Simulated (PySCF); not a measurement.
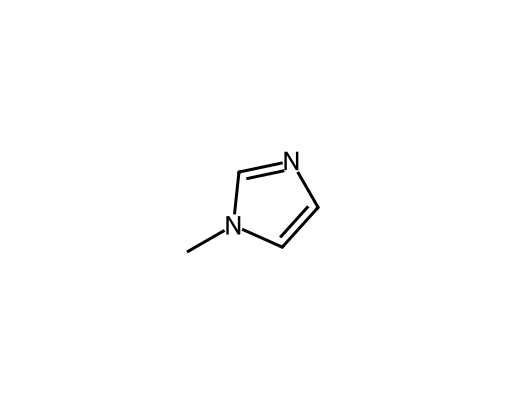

A structural formula.

> Give its SMILES.

Cn1ccnc1

> Give the formula, hydrogens included.

C4H6N2.

The parts below concern this one geometry. Atoms keep their numbers from picture to picture. The computed structure is the end point of a PBE0-D3(BJ)/def2-SVP optimisation. No frequency run is at hand to confirm it as a minimum.

## Levels of theory compared

No frequency run is at hand to confirm it as a minimum. Program: PySCF 2.14.0.

Tabulate HOMO–LUMO gap (eV), dipole (D), HOMO energy (eV) at these levels: BHandHLYP/aug-pcX-1 (pcseg-1 on H); CAM-B3LYP/def2-SVPD; CAM-B3LYP/def2-SVPD in acetonitrile (IEF-PCM); CAM-B3LYP/def2-SVPD in chloroform (IEF-PCM); PBE0/pcSseg-1 in acetonitrile (IEF-PCM); PBE0/pcSseg-1 in chloroform (IEF-PCM); PBE0/pcSseg-1 in tetrahydrofuran (IEF-PCM); WP04/pcSseg-1 in chloroform (IEF-PCM); ωB97X-D/pcSseg-1 in chloroform (IEF-PCM).

| level | HOMO–LUMO gap (eV) | dipole (D) | HOMO energy (eV) |
| --- | --- | --- | --- |
| BHandHLYP/aug-pcX-1 (pcseg-1 on H) | 7.83 | 4.18 | −7.46 |
| CAM-B3LYP/def2-SVPD | 9.01 | 4.17 | −7.89 |
| CAM-B3LYP/def2-SVPD in acetonitrile (IEF-PCM) | 9.51 | 5.66 | −7.98 |
| CAM-B3LYP/def2-SVPD in chloroform (IEF-PCM) | 9.39 | 5.22 | −7.95 |
| PBE0/pcSseg-1 in acetonitrile (IEF-PCM) | 7.32 | 5.56 | −6.70 |
| PBE0/pcSseg-1 in chloroform (IEF-PCM) | 7.29 | 5.18 | −6.65 |
| PBE0/pcSseg-1 in tetrahydrofuran (IEF-PCM) | 7.30 | 5.33 | −6.67 |
| WP04/pcSseg-1 in chloroform (IEF-PCM) | 6.19 | 5.10 | −7.74 |
| ωB97X-D/pcSseg-1 in chloroform (IEF-PCM) | 10.92 | 5.23 | −8.48 |

## Bond orders

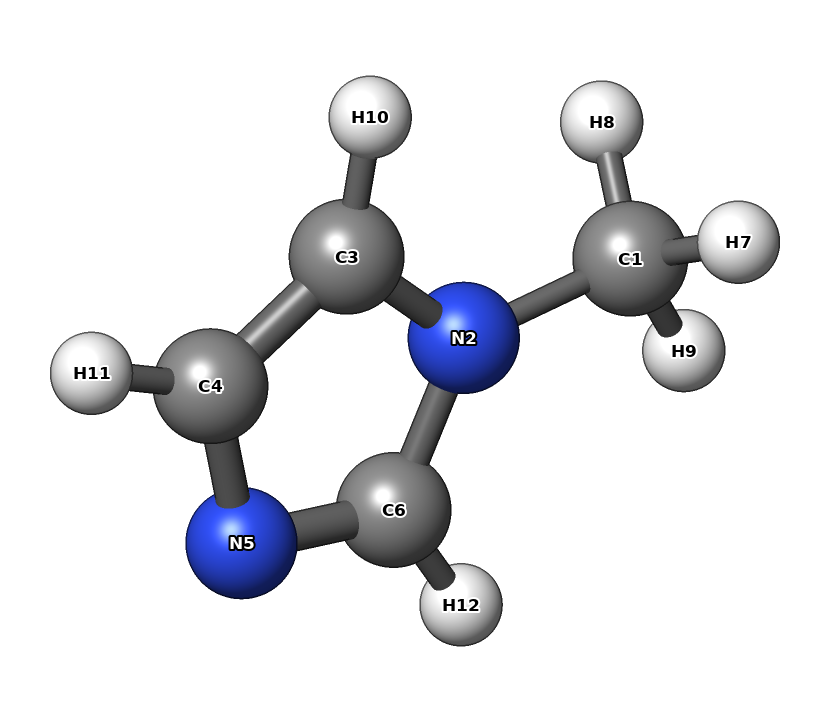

The thickness of each stick grows with its Mayer bond order. No frequency run is at hand to confirm it as a minimum. Computed with PBE0/pcSseg-1 in acetonitrile (IEF-PCM) (PySCF 2.14.0).

List the Mayer bond orders of C1–N2, C1–H7, C1–H8, C1–H9, N2–C3, N2–C6, C3–C4, C3–H10, C4–N5, C4–H11, N5–C6, C6–H12.

```tsv
bond	Mayer order	length (Å)
C1–N2	0.90	1.439
C1–H7	0.96	1.101
C1–H8	0.96	1.100
C1–H9	0.96	1.098
N2–C3	1.13	1.373
N2–C6	1.19	1.362
C3–C4	1.55	1.376
C3–H10	0.97	1.088
C4–N5	1.33	1.365
C4–H11	0.98	1.090
N5–C6	1.58	1.309
C6–H12	0.96	1.091
```

## Excitation

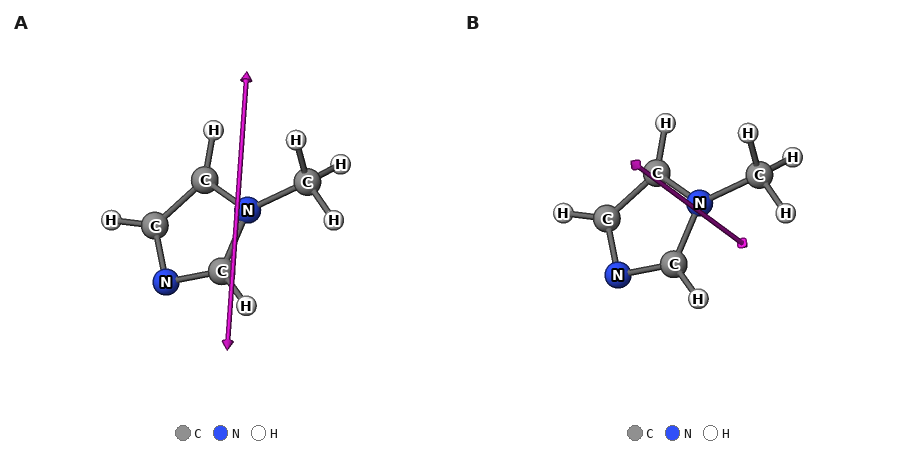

The double arrows show the directions of two transition dipoles from the ground state (lengths mean nothing). No frequency run is at hand to confirm it as a minimum. Level of theory: TDDFT CAM-B3LYP/def2-SVPD, vertical, IEF-PCM acetonitrile (non-equilibrium linear response), core orbitals frozen in the response (PySCF 2.14.0).

> One belongs to singlet state 1 and one to singlet state 5. Which is which?

A: state 1, 6.47 eV (192 nm), oscillator strength 0.18, mainly HOMO → LUMO+1 (weight 0.89).
B: state 5, 7.48 eV (166 nm), oscillator strength 0.015, mainly HOMO → LUMO+2 (weight 0.77).

Run times: 10 timed runs behind this (inputs of 12 atoms) took 13 to 28 s of wall time each (median 19 s), on one thread (processor not recorded). Among them: WP04/pcSseg-1 NMR shielding, 14 s; PBE0/pcSseg-1 NMR shielding (3 runs), 13 to 15 s each; wB97X-D/pcSseg-1 NMR shielding, 16 s; TDDFT CAM-B3LYP/def2-SVPD (3 runs), 22 to 27 s each; PBE0-D3(BJ)/def2-SVP geometry optimisation, 28 s. Each time covers all that its run computed.
